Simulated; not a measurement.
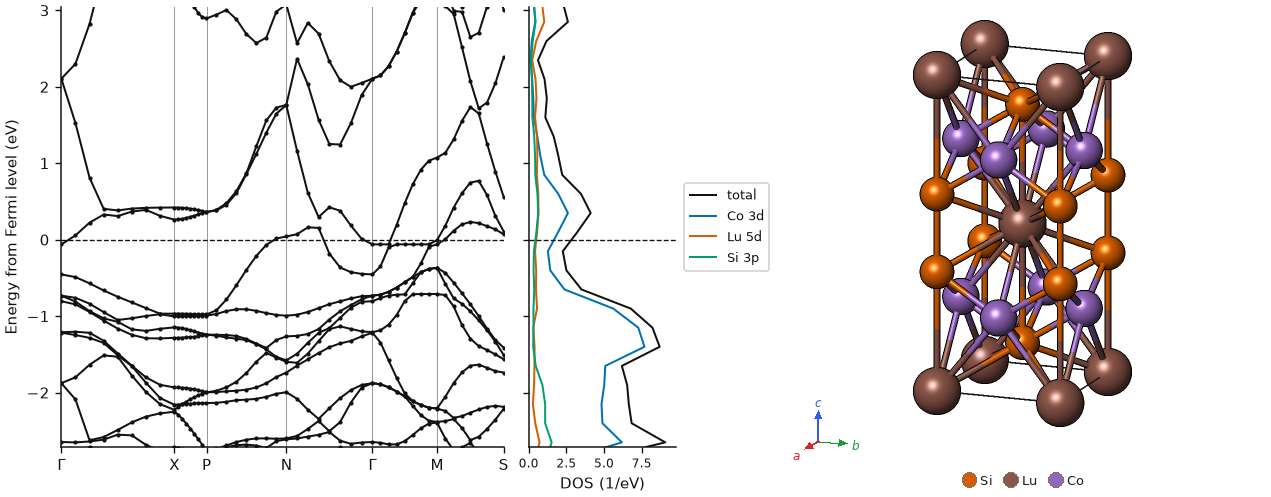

Band structure and density of states, beside the structure. Energies are counted from the Fermi level. The path runs straight from each named point to the next. The partial curves are projected on Löwdin-orthogonalised atomic shells.

System: LuCo$_{2}$Si$_{2}$, space group I4/mmm (No. 139), 5 atoms in the cell; a = 3.86 Å, b = 3.86 Å, c = 5.50 Å, α = 69.43°, β = 69.43°, γ = 90.00°.

Level of theory: DFT with PBE, PAW plane waves, no spin polarisation, 9×9×7 k mesh, 420 eV cutoff.

> Does this material conduct, going by its bands?

A metal: bands cross the Fermi level along this path.

> What carries the states at the Fermi level?

By projected weight, the states within 0.3 eV of the Fermi level are Co 3d (60 %), Lu 5d (20 %) and Si 3p (15 %).

> Which levels at P lie nearest to the Fermi level?

At P the nearest levels lie 0.98 eV below and 0.36 eV above the Fermi level.

> What is the density of states at the Fermi level?

The density of states at the Fermi level is about 2.7 per eV and cell (mean within 0.25 eV), or 0.55 per atom.

The run has no spin polarisation, so a magnetic state may lie lower. The structure was built from a prototype or by substitution, so it need not be a known phase. The atoms aren't at rest in this cell (largest force 0.8 eV/Å), so the relaxed material can differ. Spin-orbit coupling is left out, which matters for Lu.

Run time: the run behind this (5 atoms in its input) needed 49 s of wall time on one thread (processor not recorded). The program was a development build.
